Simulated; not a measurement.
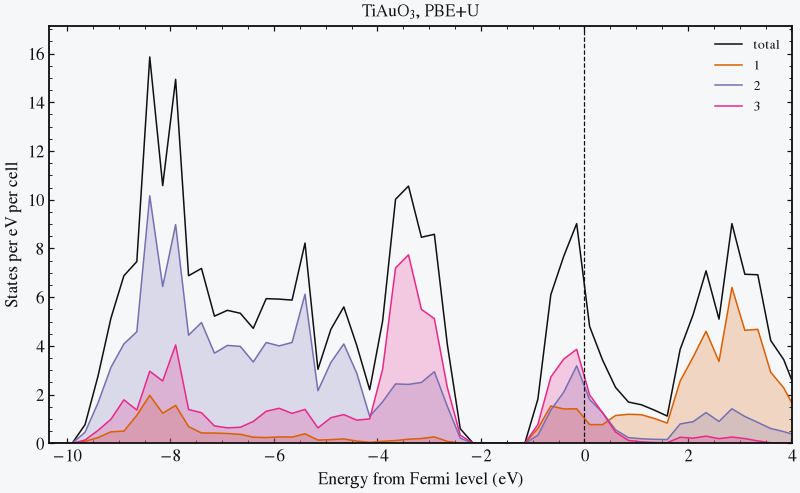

Density of states. Energies are counted from the Fermi level. The partial curves are projected on Löwdin-orthogonalised atomic shells.

System: TiAuO₃, space group P6_3/mmc, 10 atoms in the cell, a structure borrowed from another compound.

DFT with PBE, PAW plane waves, Ueff = 6.43 eV on Ti d; intersite V = 1.26 eV between Ti d and O p, spin-polarised, 9×9×2 k mesh, Fermi-Dirac smearing of 0.1 eV.

### Assign each number in the legend. The candidates: Au 5d, O 2p, Ti 3d.

1 is Ti 3d; 2 is O 2p; 3 is Au 5d.

### What is the density of states at the Fermi level?

It is a metal. The density of states at the Fermi level isn't well fixed here: it changes fast, and within 0.3 eV it runs from 3.7 to 9 per eV and cell.

The structure was built from a prototype or by substitution, so it need not be a known phase. The atoms aren't at rest in this cell (largest force 2.0 eV/Å), so the relaxed material can differ. Some starting moments didn't survive the run. The cell is at 67 GPa in this functional. Spin-orbit coupling is left out, which matters for Au.

Run time: the run behind this (10 atoms in its input) took 2.2 min on 2 threads (processor not recorded). The program was a development build.
